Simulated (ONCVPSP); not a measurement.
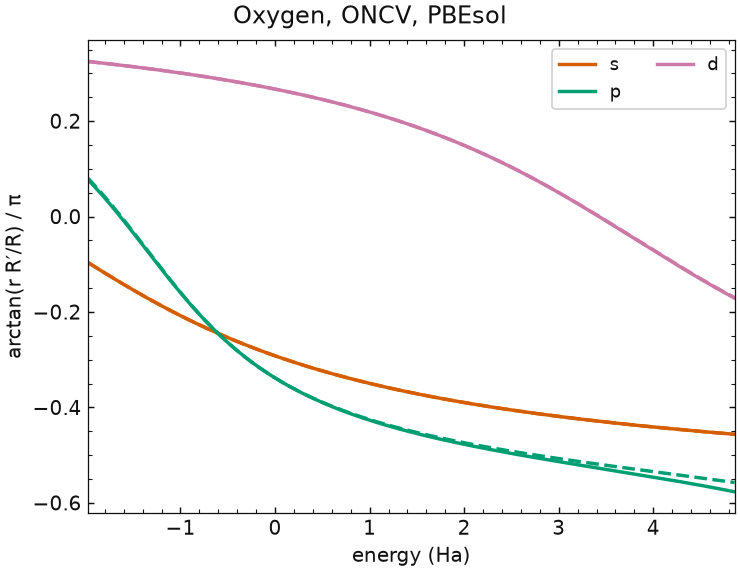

Unwrapped phase arctan(r R′/R) in units of π against energy, all-electron (solid) and pseudo (dashed); the pseudo phase is matched to the all-electron one at the reference energy. Here R(r) is the radial function.

O, optimised norm-conserving Vanderbilt (ONCV), made with ONCVPSP 4.0.1 (PBEsol, scalar-relativistic). Core [He], reference 2s1.75 2p4.25. Waves: 2s: rc 0.80 bohr, ncon 3, nbas 7, qcut 7.5 1/bohr, 2 projectors, debl 2.6 Ha; 2p: rc 1.00 bohr, ncon 4, nbas 8, qcut 6.7 1/bohr, 1 projector; d scattering state at 0.11 Ha: rc 0.85 bohr, ncon 4, nbas 8, qcut 10.7 1/bohr, 1 projector. Local part: polynomial inside 0.70 bohr (lpopt 4, dvloc0 3 Ha). Core correction: polynomial model core, fcfact 0.14.

Question: Is there a sign of a ghost state?

Answer: The plot shows none: the two phases stay within 0.06 rad of each other in all channels drawn. The separate test gives: no bound ghost flagged; no localised positive-energy state flagged.

Question: List the energies at which the logarithmic derivative diverges. (There the phase passes a half-integer multiple of π.)

Answer: s: all-electron at no energy in the range, pseudo at no energy in the range; p: all-electron at 2.6 Ha, pseudo at 2.8 Ha; d: all-electron at no energy in the range, pseudo at no energy in the range.

Question: Give the range of good agreement (0.05 rad in phase) for each channel.

Answer: s: over the whole range drawn; p: up to about 4.5 Ha; d: over the whole range drawn.

The ONCVPSP run behind this took 2.3 s (wall time) on one thread (processor not recorded).
